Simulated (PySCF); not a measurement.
# What a change does: NMR shielding calculation on C₂H₉NOSi

System: C₂H₉NOSi, SMILES COC[SiH2]N.
Method of run 1: GIAO PBE0/STO-3G NMR shielding, non-relativistic, gas phase (PySCF 2.14.0).

The geometry comes from this level: PBE0-D3(BJ)/def2-SVP. Text and figures count atoms from 1; the logs count them from 0 in places.

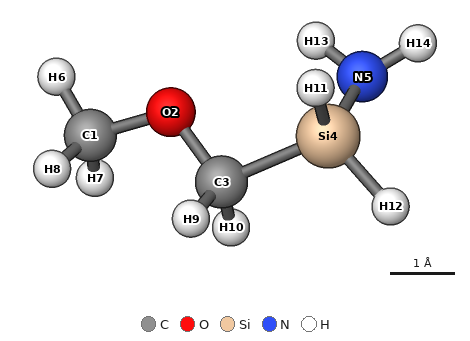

Fig. 1: The structure (ball-and-stick view, seen at a tilt; atoms are numbered from 1 in the order of the input).

**Input file, run 1**
```
{"job": {"kind": "nmr", "xc": "PBE0", "basis": "STO-3G", "pop": true}, "charge": 0, "multiplicity": 1}
C     -2.227044     0.477035     0.126262
O     -0.859238     0.385990     0.376602
C     -0.248676    -0.738328    -0.206508
Si     1.596025    -0.615993     0.196777
N      2.069466     0.947834    -0.377677
H     -2.603250     1.388588     0.612644
H     -2.444540     0.540263    -0.958765
H     -2.779560    -0.393373     0.532962
H     -0.687167    -1.684658     0.175219
H     -0.392001    -0.743912    -1.307888
H      1.776904    -0.863893     1.667165
H      2.361323    -1.676885    -0.529451
H      1.408904     1.690349    -0.164874
H      3.021061     1.273151    -0.247729
```

The first line tells a small driver script what to run in PySCF; the rest is the geometry in Å.

Launched with:
```bash
OMP_NUM_THREADS=1 python <driver script> task.json out
```

Hardware: 1 CPU thread, shared host.

**Output (run 1)**
```
coarse grid: 11528 points
cycle   1  E = -494.6092700194  dE =  3.195e-01  |g| = 5.568e-01  |ddm| = 4.379e+00
cycle   2  E = -494.6217333408  dE = -1.246e-02  |g| = 5.458e-01  |ddm| = 1.511e+00
cycle   3  E = -494.7112261509  dE = -8.949e-02  |g| = 2.441e-02  |ddm| = 7.662e-01
cycle   4  E = -494.7113852198  dE = -1.591e-04  |g| = 1.278e-02  |ddm| = 5.276e-02
cycle   5  E = -494.7114352757  dE = -5.006e-05  |g| = 1.589e-03  |ddm| = 1.883e-02
cycle   6  E = -494.7114361852  dE = -9.095e-07  |g| = 4.715e-04  |ddm| = 3.351e-03
final grid: 104896 points
cycle   7  E = -494.6772900687  dE = -5.077e-06  |g| = 5.765e-03  |ddm| = 1.621e-02
cycle   8  E = -494.6772909245  dE = -8.558e-07  |g| = 5.523e-03  |ddm| = 1.418e-02
cycle   9  E = -494.6772998446  dE = -8.920e-06  |g| = 1.633e-04  |ddm| = 7.024e-03
cycle  10  E = -494.6772998527  dE = -8.054e-09  |g| = 2.620e-05  |ddm| = 2.486e-04
cycle  11  E = -494.6772998529  dE = -2.458e-10  |g| = 6.948e-06  |ddm| = 5.618e-05
converged SCF energy = -494.6772998529

GIAO shielding tensors (ppm)
atom      isotropic    diamagn.    paramagn.     s11        s22        s33       span
  0 C      184.116     246.024     -61.908    158.553    161.698    232.096     73.543
  1 O      381.878     378.992       2.885    363.870    370.550    411.213     47.343
  2 C      187.666     249.837     -62.171    157.787    166.071    239.139     81.353
  3 Si     558.062     868.155    -310.093    523.114    537.351    613.720     90.606
  4 N      337.588     312.670      24.918    295.265    307.285    410.214    114.948
  5 H       30.533      29.667       0.866     26.133     27.457     38.008     11.876
  6 H       31.118      30.553       0.565     27.351     28.662     37.342      9.991
  7 H       31.124      30.065       1.059     27.265     28.542     37.567     10.302
  8 H       31.333      32.141      -0.808     26.572     29.904     37.524     10.952
  9 H       31.080      32.750      -1.670     26.445     30.121     36.675     10.230
 10 H       30.290      31.344      -1.054     26.390     27.667     36.813     10.422
 11 H       30.371      30.526      -0.155     26.579     27.323     37.212     10.633
 12 H       34.022      31.789       2.234     22.649     33.498     45.920     23.271
 13 H       34.522      30.202       4.319     24.781     30.197     48.588     23.807
```

The input of run 2 differs as follows (lines with − go, lines with + come):
```diff
-"basis": "STO-3G"
+"basis": "6-311+G(2d,p)"
```

How does run 2 compare with run 1?

The total energy of run 2 is 3847.5 kcal/mol lower, which measures the change of settings and not a stability. The HOMO goes from −3.54 to −7.29 eV. The LUMO goes from 7.92 to 0.09 eV. The dipole moment goes from 0.39 to 0.79 D. Of all shieldings, the largest change is that of Si4, by −179.6 ppm. Diffuse functions give room to the loosely bound empty orbitals, which lowers the LUMO. The SCF takes 14 iterations against 11. The basis functions go from 38 to 197.

**Output (run 2)**
```
coarse grid: 11528 points
cycle   1  E = -500.7290693720  dE =  3.025e-01  |g| = 6.340e-01  |ddm| = 2.736e+00
cycle   2  E = -500.6248407115  dE =  1.042e-01  |g| = 9.642e-01  |ddm| = 1.191e+00
cycle   3  E = -500.8068739533  dE = -1.820e-01  |g| = 7.656e-02  |ddm| = 7.655e-01
cycle   4  E = -500.8076781823  dE = -8.042e-04  |g| = 3.570e-02  |ddm| = 6.292e-02
cycle   5  E = -500.8079020541  dE = -2.239e-04  |g| = 1.068e-02  |ddm| = 2.610e-02
cycle   6  E = -500.8079234984  dE = -2.144e-05  |g| = 2.108e-03  |ddm| = 7.977e-03
cycle   7  E = -500.8079245033  dE = -1.005e-06  |g| = 4.776e-04  |ddm| = 1.958e-03
final grid: 104896 points
cycle   8  E = -500.8087102374  dE = -3.808e-05  |g| = 1.144e-02  |ddm| = 3.710e-02
cycle   9  E = -500.8086863729  dE =  2.386e-05  |g| = 1.625e-02  |ddm| = 1.443e-02
cycle  10  E = -500.8087337313  dE = -4.736e-05  |g| = 1.325e-03  |ddm| = 8.990e-03
cycle  11  E = -500.8087341116  dE = -3.803e-07  |g| = 2.218e-04  |ddm| = 1.186e-03
cycle  12  E = -500.8087341222  dE = -1.065e-08  |g| = 8.862e-05  |ddm| = 2.488e-04
cycle  13  E = -500.8087341238  dE = -1.557e-09  |g| = 2.544e-05  |ddm| = 7.360e-05
cycle  14  E = -500.8087341239  dE = -1.306e-10  |g| = 5.880e-06  |ddm| = 2.141e-05
converged SCF energy = -500.8087341239

GIAO shielding tensors (ppm)
atom      isotropic    diamagn.    paramagn.     s11        s22        s33       span
  0 C      123.979     241.547    -117.568     92.415     93.883    185.638     93.223
  1 O      330.310     382.066     -51.756    317.906    329.364    343.660     25.753
  2 C      123.401     248.079    -124.678     93.044    100.833    176.326     83.283
  3 Si     378.479     878.747    -500.268    348.171    357.972    429.295     81.124
  4 N      258.741     319.211     -60.470    238.771    253.471    283.980     45.209
  5 H       27.854      29.200      -1.346     24.042     25.403     34.116     10.074
  6 H       28.377      28.693      -0.316     24.798     26.378     33.956      9.158
  7 H       28.333      28.492      -0.159     24.801     26.185     34.013      9.212
  8 H       28.396      31.160      -2.764     25.452     26.941     32.796      7.344
  9 H       28.200      31.587      -3.387     25.156     26.718     32.726      7.570
 10 H       26.243      28.673      -2.429     22.953     24.354     31.422      8.469
 11 H       26.707      28.716      -2.008     23.764     24.847     31.511      7.746
 12 H       31.251      32.993      -1.743     23.100     30.186     40.465     17.365
 13 H       31.924      30.147       1.777     24.993     27.472     43.306     18.314
```

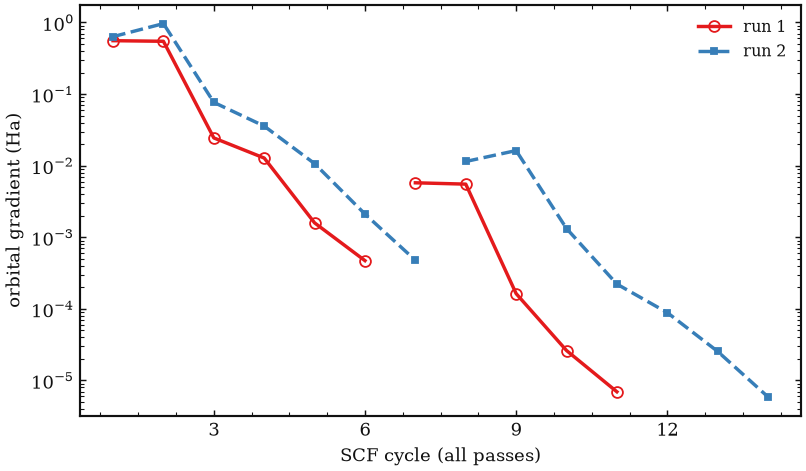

Fig. 2: Convergence of the two runs: orbital gradient against the SCF cycle. A break in a curve parts two SCF passes (coarse and final grid). Run 1 takes 11 cycles in all, and run 2 takes 14.

**The two runs side by side**

```csv
quantity,run 1,run 2
outcome,converged,converged
total energy (hartree),−494.677300,−500.808734
HOMO (eV),−3.54,−7.29
LUMO (eV),7.92,0.09
dipole moment (D),0.39,0.79
shielding of C1 (ppm),184.1,124.0
shielding of O2 (ppm),381.9,330.3
shielding of C3 (ppm),187.7,123.4
shielding of Si4 (ppm),558.1,378.5
shielding of N5 (ppm),337.6,258.7
shielding of H11 (ppm),30.3,26.2
shielding of H12 (ppm),30.4,26.7
SCF iterations,11,14
basis functions,38,197
wall time (shared host),2.7 s,20 s
```

Hardware for the timed runs behind this: one thread of Arm Neoverse V2. The machines were shared with other jobs.
